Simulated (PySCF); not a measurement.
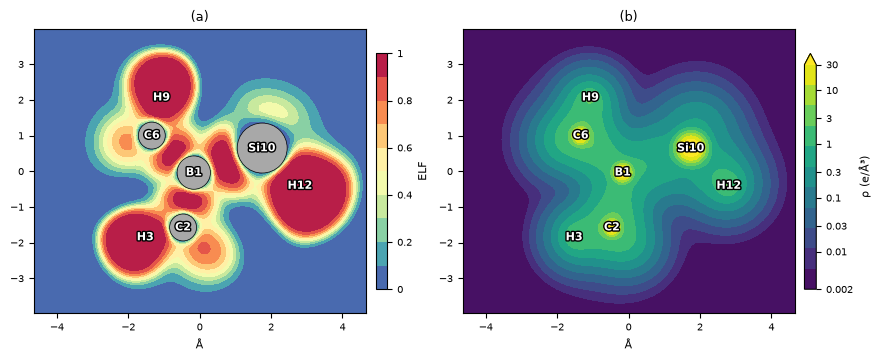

C2H9BSi (SMILES CB(C)[SiH3]). (a) ELF; (b) electron density on the plane of atoms B1, Si10 and H12. Grey discs cover the atomic cores in the ELF map.

Geometry: PBE0-D3(BJ)/def2-SVP.

Theory: PySCF, PBE0/pcSseg-1, SCF density, gas phase, non-relativistic.

| atom | x (Å) | y (Å) | z (Å) |
| --- | --- | --- | --- |
| B | 0.0976 | 0.1480 | -0.0092 |
| C | 1.6637 | 0.1814 | -0.0494 |
| H | 2.1091 | 1.1800 | -0.1786 |
| H | 2.0713 | -0.5037 | -0.8121 |
| H | 2.0259 | -0.2325 | 0.9117 |
| C | -0.7236 | 1.4834 | 0.0224 |
| H | -0.5242 | 2.0143 | -0.9284 |
| H | -0.3266 | 2.1537 | 0.8063 |
| H | -1.8125 | 1.3959 | 0.1436 |
| Si | -0.9057 | -1.6227 | 0.0209 |
| H | -1.7236 | -1.7242 | 1.2767 |
| H | -0.0448 | -2.8476 | -0.0574 |
| H | -1.8760 | -1.6781 | -1.1243 |

### Describe what can be read from this map.

Atoms in the plane: B, C, H and Si. C–B (1.57 Å): the density is about 1.4 e/Å³ at the midpoint; the ELF peaks at about 0.95 between the atoms; a shared electron pair. Si–B (2.04 Å): ρ is about 0.78 e/Å³ halfway; the ELF peaks at about 1 between the atoms: localised, covalent bonding. C–H (1.10 Å): ρ at the midpoint is about 1.9 e/Å³; the ELF climbs to about 1 towards the hydrogen, as it does in any bond to H: an ordinary covalent bond to hydrogen. Si–H (1.50 Å): the density is about 0.76 e/Å³ at the midpoint; the ELF climbs to about 1 towards the hydrogen.

Cost: the PBE0/pcSseg-1 NMR shielding run behind this (13 atoms in its input) took 20 s on one thread of Arm Neoverse N1, with a peak memory of 0.6 GiB. The host was shared with other jobs, which can slow a run.
